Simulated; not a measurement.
# Polarity and tunnelling in Ru/BeO/Pd, part 5 of 7

Both polarities of the barrier in Ru/BeO/Pd, relaxed and compared. The lower electrode is Ru hcp(0001), the upper one Pd fcc(111); the barrier is BeO wurtzite(0001) (whole bilayers). In the first transport cell, after relaxation, the nearest pair of electrode and barrier is Ru–O at 2.15 Å, along the normal, at the lower face and Pd–Be at 2.39 Å, along the normal, at the upper one. All share a net of side 2.71 Å, which strains the lower electrode by -0.4 %, the upper one by -2.7 % and the barrier by +0.0 %, against typed lattice constants near PBE's. The first steps treat the bulk electrodes alone.

PBE DFT, plane waves, PAW files (the session's first sound run).

So far, transmission at the Fermi level (a spin, zone mean): step 5 (T(E) of the junction, polarity O face on the lower electrode, gap between the …) 5.5e-5; step 6 (conductance on a fine mesh, polarity O face on the lower electrode, gap between …) 5.4e-5.

### 7. Relaxing the interfaces, polarity Be face on the lower electrode

This step: PBE DFT, plane waves, PAW files.

System of this step: Ru/BeO/Pd. The cell holds 16 atoms: 4 Ru, 4 Be, 4 O and 4 Pd. Its edges and angles: a = 2.710 Å, b = 2.710 Å, c = 41.117 Å, α = 90.0°, β = 90.0°, γ = 120.0°. Vacuum lies along c.

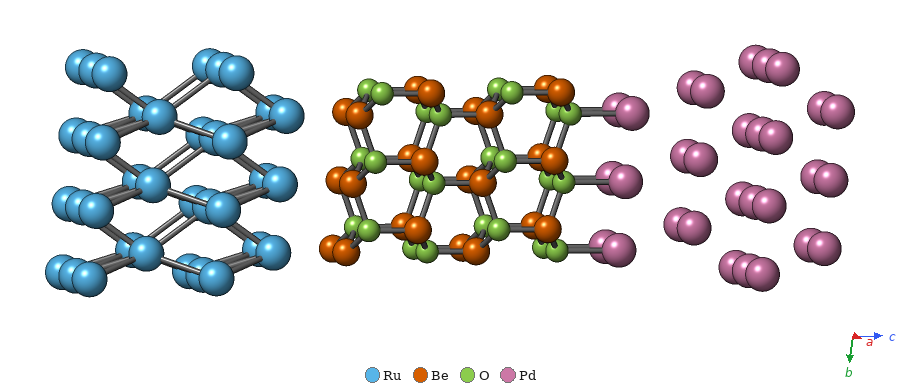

The cell of this step (ruthenium blue, beryllium orange, oxygen green, palladium pink). Bonds to atoms that aren't drawn are left out. 2×3×1 cells are drawn. Some periodic images of atoms are drawn too.

The new interface needs a relaxation of its own, since bond lengths at the faces set the dipole and the overlap. A short slab in vacuum serves: only the barrier and the layers next to it are taken over, and later cells can add or drop layers in the barrier's middle. The dipole correction removes the field that unlike faces would set up across the vacuum.

input.yaml

```yaml
crystal:
  lattice:
    - [2.71, 0.0, 0.0]
    - [-1.355, 2.3469288443, 0.0]
    - [0.0, 0.0, 41.1173549288]
  atoms:
    - { symbol: Ru, position: [0.0, 0.0, 0.1945650447] }
    - { symbol: Ru, position: [0.33333333, 0.66666667, 0.2468670526] }
    - { symbol: Ru, position: [0.0, 0.0, 0.2991690604] }
    - { symbol: Ru, position: [0.33333333, 0.66666667, 0.3514710683] }
    - { symbol: Be, position: [0.33333333, 0.66666667, 0.4115430258] }
    - { symbol: O, position: [0.66666667, 0.33333333, 0.4247053511] }
    - { symbol: Be, position: [0.66666667, 0.33333333, 0.4650484131] }
    - { symbol: O, position: [0.33333333, 0.66666667, 0.4782107384] }
    - { symbol: Be, position: [0.33333333, 0.66666667, 0.5185538004] }
    - { symbol: O, position: [0.66666667, 0.33333333, 0.5317161257] }
    - { symbol: Be, position: [0.66666667, 0.33333333, 0.5720591877] }
    - { symbol: O, position: [0.33333333, 0.66666667, 0.585221513] }
    - { symbol: Pd, position: [0.33333333, 0.66666667, 0.6362948372] }
    - { symbol: Pd, position: [0.66666667, 0.33333333, 0.6926748766] }
    - { symbol: Pd, position: [0.0, 0.0, 0.7490549159] }
    - { symbol: Pd, position: [0.33333333, 0.66666667, 0.8054349553] }
kpoints:
  mp_grid: { grid: [12, 12, 1] }
scf:
  occupations: { method: fermi_dirac, width: 0.1 }
  max_iter: 150
hamiltonian:
  xc: pbe
efield:
  axis: 3
  dipole_correction: true
relax:
  f_tol: 0.04
  max_steps: 90
output:
  forces: true
```

On the command line:

```bash
> dft run input.yaml --threads 4 --pin off --max-ram 12288MiB --backend cpu --events-out ev --progress --plain --runs-dir out
```

Numbers of over 12 decimals in the logs are rounded to 6 here.

The program printed:

```text
[...]
Crystal: 16 atoms, lattice volume = 261.514 Å³
Basis set: ecut = 420 eV, 5183 PW (Γ), exchange–correlation on 40×40×576 points (8 copies of the dense FFT grid, shifted against one another)
Bands: 101, of which v1, the nominal top of the filled ones, is band 84 counted from 1 (83 counted from 0)
Symmetry: 6 space group operations
[...]
k-points: 19 of 144 (time reversal used)
[...]
SCF iter   1: F=—  HF=-54057.540731 eV  |F-HF|=—  |Δ(HF+E_count)|=         —  Δρ=5.72e-2  dr2=7.58e2  ethr=1.77e-3  p=0.047 e·Å  D=3.27e-2 V/Å  ΔV_dip=-1.35 eV  dr2_dipole=9.15e2  V_vac-E_F(+/−)=4.13/5.46 eV  ⟨swp⟩=7.7  Hψ=8729  notcnv=0  defer=29
[...]
SCF iter  13: F=-54054.911123 eV  HF=-54054.911131 eV  |F-HF|=7.68e-6  |Δ(HF+E_count)|=   1.11e-6  Δρ=1.13e-5  dr2=3.72e-6  ethr=2.38e-8  p=-0.005 e·Å  D=-3.53e-3 V/Å  ΔV_dip=0.15 eV  dr2_dipole=4.62e-6  V_vac-E_F(+/−)=5.29/5.15 eV  ⟨swp⟩=3.1  Hψ=6548  notcnv=0
SCF 1 converged in 13 iterations: F = -54054.911123 eV  dr2 = 3.72e-6
[...]
relax step   1: F+E_penalty+E_count = -54054.91112320 eV  Δ(F+E_penalty+E_count) = +0.000e0 eV  max|allowed force component| = 1.053e0 eV/Å  Δτ_max = 0.0000 Å  (13 SCF iters, dr2 threshold 4.00e-5 eV, accepted)
[...]
SCF iter   1: F=—  HF=-54055.082305 eV  |F-HF|=—  |Δ(HF+E_count)|=         —  Δρ=1.38e-2  dr2=9.97e0  ethr=3.10e-3  p=-0.005 e·Å  D=-3.53e-3 V/Å  ΔV_dip=0.15 eV  dr2_dipole=5.02e0  V_vac-E_F(+/−)=5.28/5.13 eV  ⟨swp⟩=4.0  Hψ=4235  notcnv=0  defer=62
[...]
SCF iter   7: F=-54054.979564 eV  HF=-54054.979607 eV  |F-HF|=4.28e-5  |Δ(HF+E_count)|=   4.84e-6  Δρ=5.62e-5  dr2=3.56e-5  ethr=4.12e-8  p=-0.009 e·Å  D=-6.05e-3 V/Å  ΔV_dip=0.25 eV  dr2_dipole=1.54e-5  V_vac-E_F(+/−)=5.31/5.06 eV  ⟨swp⟩=4.0  Hψ=7475  notcnv=0
SCF 2 converged in 7 iterations: F = -54054.979564 eV  dr2 = 3.56e-5
relax step   2: F+E_penalty+E_count = -54054.97956404 eV  Δ(F+E_penalty+E_count) = -6.844e-2 eV  max|allowed force component| = 5.609e-1 eV/Å  Δτ_max = 0.1425 Å  (7 SCF iters, dr2 threshold 6.93e-5 eV, accepted)
[...]
SCF iter   7: F=-54055.021078 eV  HF=-54055.021082 eV  |F-HF|=4.08e-6  |Δ(HF+E_count)|=   2.82e-6  Δρ=3.00e-5  dr2=6.35e-6  ethr=1.17e-8  p=-0.008 e·Å  D=-5.54e-3 V/Å  ΔV_dip=0.23 eV  dr2_dipole=1.25e-7  V_vac-E_F(+/−)=5.31/5.08 eV  ⟨swp⟩=4.4  Hψ=6132  notcnv=0
SCF 3 converged in 7 iterations: F = -54055.021078 eV  dr2 = 6.35e-6
relax step   3: F+E_penalty+E_count = -54055.02107826 eV  Δ(F+E_penalty+E_count) = -4.151e-2 eV  max|allowed force component| = 3.541e-1 eV/Å  Δτ_max = 0.0529 Å  (7 SCF iters, dr2 threshold 1.97e-5 eV, accepted)
[...]
relax step   4: F+E_penalty+E_count = -54055.04844047 eV  Δ(F+E_penalty+E_count) = -2.736e-2 eV  max|allowed force component| = 1.900e-1 eV/Å  Δτ_max = 0.0478 Å  (7 SCF iters, dr2 threshold 3.56e-5 eV, accepted)
[...]
relax step   5: F+E_penalty+E_count = -54055.05005575 eV  Δ(F+E_penalty+E_count) = -1.615e-3 eV  max|allowed force component| = 2.981e-1 eV/Å  Δτ_max = 0.0356 Å  (8 SCF iters, dr2 threshold 1.04e-5 eV, accepted)
[...]
relax step   6: F+E_penalty+E_count = -54055.05566363 eV  Δ(F+E_penalty+E_count) = -5.608e-3 eV  max|allowed force component| = 3.052e-2 eV/Å  Δτ_max = 0.0292 Å  (8 SCF iters, dr2 threshold 2.56e-5 eV, accepted)
[...]
SCF iter   5: F=-54055.055666 eV  HF=-54055.055666 eV  |F-HF|=1.58e-8  |Δ(HF+E_count)|=   1.94e-8  Δρ=2.64e-6  dr2=2.54e-8  ethr=5.95e-11  p=-0.008 e·Å  D=-5.53e-3 V/Å  ΔV_dip=0.23 eV  dr2_dipole=2.50e-10  V_vac-E_F(+/−)=5.31/5.08 eV  ⟨swp⟩=3.3  Hψ=7761  notcnv=0
SCF 7 converged in 5 iterations: F = -54055.055666 eV  dr2 = 2.54e-8
relax step   7: F+E_penalty+E_count = -54055.05566585 eV  Δ(F+E_penalty+E_count) = -2.226e-6 eV  max|allowed force component| = 3.111e-2 eV/Å  Δτ_max = 0.0000 Å  (5 SCF iters, accepted)
SCF converged after 5 iterations
Free energy (F): -54055.055666 eV
[...]
Internal energy: -54054.621996 eV  (E = F + TS)
E sigma→0 (E₀):  -54054.838831 eV
Entropy (-TS):   -0.433670 eV (-27.104 meV/atom)
Fermi energy:    9.393604 eV
Dipole field:    D = -0.005510 V/Å  (p = -0.007963 e·Å, saw-weighted, corrected)
Work function:   Φ+ = 5.3094 eV   Φ− = 5.0828 eV
[...]
--- Forces (eV/Å), atoms counted from 1 ---
  atom   1  Ru     0.00000000    -0.00000000    -0.00353747
  atom   2  Ru     0.00000000    -0.00000000     0.00159564
  atom   3  Ru    -0.00000000     0.00000000     0.00436934
  atom   4  Ru     0.00000000    -0.00000000     0.00205028
  atom   5  Be     0.00000000    -0.00000000     0.01132079
  atom   6  O      0.00000000    -0.00000000     0.01175804
  atom   7  Be     0.00000000     0.00000000    -0.01291361
  atom   8  O     -0.00000000     0.00000000     0.00954198
  atom   9  Be     0.00000000    -0.00000000     0.01375863
  atom  10  O      0.00000000    -0.00000000    -0.02319964
  atom  11  Be     0.00000000     0.00000000     0.01299823
  atom  12  O      0.00000000     0.00000000    -0.03111227
  atom  13  Pd    -0.00000000     0.00000000    -0.00479639
  atom  14  Pd     0.00000000    -0.00000000     0.00204418
  atom  15  Pd     0.00000000    -0.00000000     0.00058128
  atom  16  Pd     0.00000000    -0.00000000     0.00550206
  max |Σ_I F_I| component: 3.89e-5 eV/Å
--- Relaxed structure (7 steps of the walk, 7 accepted, 0 SCFs on fresh bases) ---
  F+E_penalty+E_count = -54055.05566585 eV   max|allowed force component| = 3.111e-2 eV/Å
  atoms:
    - { symbol: Ru, position: [7.197583909238303e-18, -4.8572257327350605e-17, 0.192320] }
    - { symbol: Ru, position: [0.333333, 0.666667, 0.243133] }
    - { symbol: Ru, position: [4.085209715809733e-18, -4.857225732735059e-17, 0.295324] }
    - { symbol: Ru, position: [0.333333, 0.666667, 0.346595] }
    - { symbol: Be, position: [0.333333, 0.666667, 0.412752] }
    - { symbol: O, position: [0.666667, 0.333333, 0.424087] }
    - { symbol: Be, position: [0.666667, 0.333333, 0.466461] }
    - { symbol: O, position: [0.333333, 0.666667, 0.477962] }
    - { symbol: Be, position: [0.333333, 0.666667, 0.520162] }
    - { symbol: O, position: [0.666667, 0.333333, 0.531686] }
    - { symbol: Be, position: [0.666667, 0.333333, 0.574158] }
    - { symbol: O, position: [0.333333, 0.666667, 0.584716] }
    - { symbol: Pd, position: [0.333333, 0.666667, 0.638369] }
    - { symbol: Pd, position: [0.666667, 0.333333, 0.694843] }
    - { symbol: Pd, position: [1.6336717268439835e-17, -4.857225732735059e-17, 0.751508] }
    - { symbol: Pd, position: [0.333333, 0.666667, 0.808514] }
```

It took 72 s on 4 threads of Arm Neoverse V2, shared host; peak memory 1.1 GiB.

The steps of the relaxation:

| step | energy less that of the first step (eV) | largest force component (eV/Å) |
| --- | --- | --- |
| 1 | 0.0000 | 1.0528 |
| 2 | -0.0684 | 0.5609 |
| 3 | -0.1100 | 0.3541 |
| 4 | -0.1373 | 0.1900 |
| 5 | -0.1389 | 0.2981 |
| 6 | -0.1445 | 0.0305 |
| 7 | -0.1445 | 0.0311 |

The run keeps the 6 symmetry operations that it works with, so distortions that break them were not tested.

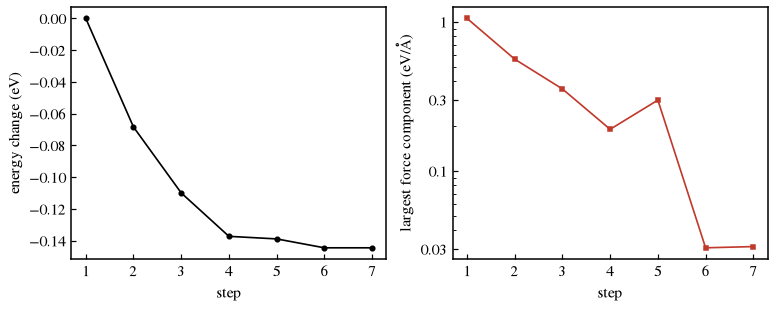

Energy and largest force along the relaxation.

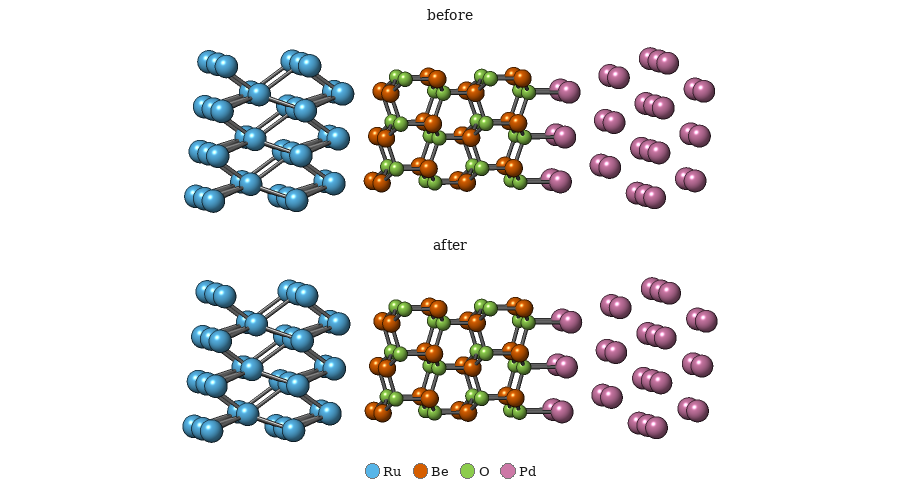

The structure before and after the relaxation, drawn at the same scale. Bonds to atoms that aren't drawn are left out.

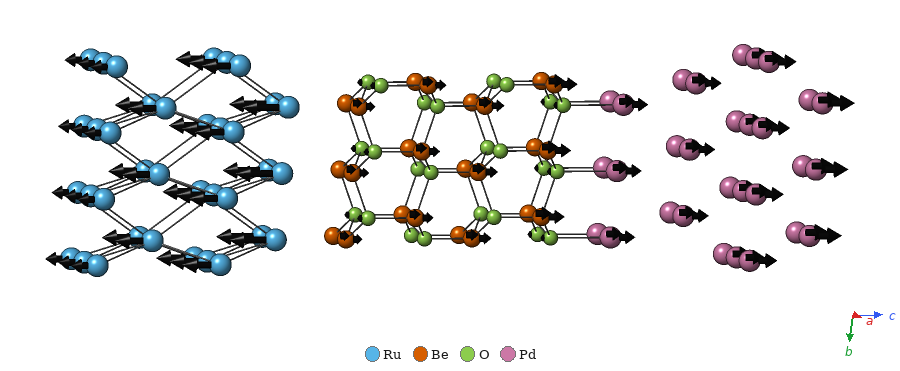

Displacements in the relaxation, exaggerated; the longest in the cell stands for 0.20 Å. Bonds to atoms that aren't drawn are left out. 2×3×1 cells are drawn. Some periodic images of atoms are drawn too.

The atoms that moved most (Å):

| atom | dx | dy | dz | length |
| --- | --- | --- | --- | --- |
| Ru4 | 0.000 | 0.000 | -0.200 | 0.200 |
| Ru3 | 0.000 | 0.000 | -0.158 | 0.158 |
| Ru2 | 0.000 | 0.000 | -0.154 | 0.154 |
| Pd16 | 0.000 | 0.000 | 0.127 | 0.127 |
| Pd15 | 0.000 | 0.000 | 0.101 | 0.101 |
| Ru1 | 0.000 | 0.000 | -0.092 | 0.092 |
| Pd14 | 0.000 | 0.000 | 0.089 | 0.089 |
| Be11 | 0.000 | 0.000 | 0.086 | 0.086 |

Numbers from this step:

```yaml
free_energy: -54055.0557 eV
fermi_energy: 9.394 eV
work_function_upper_face: 5.309 eV
work_function_lower_face: 5.083 eV
dipole_moment: -0.007963 e·Å
dipole_field: -0.005510 V/Å
```

The largest force component on a free atom ends at 0.031 eV/Å. The work functions of the outer faces are 5.08 and 5.31 eV.

[end of part 5 of 7]

[Logs are printed without paths, hosts, clocks, repeated set-up lines and the standing remarks that a program may print on its own settings, such as how far it seeks lower states.]

[Hosts, paths, dates, database ids (printed as entryN), source tags and the programs' standing remarks are cut or masked in the printed files.]
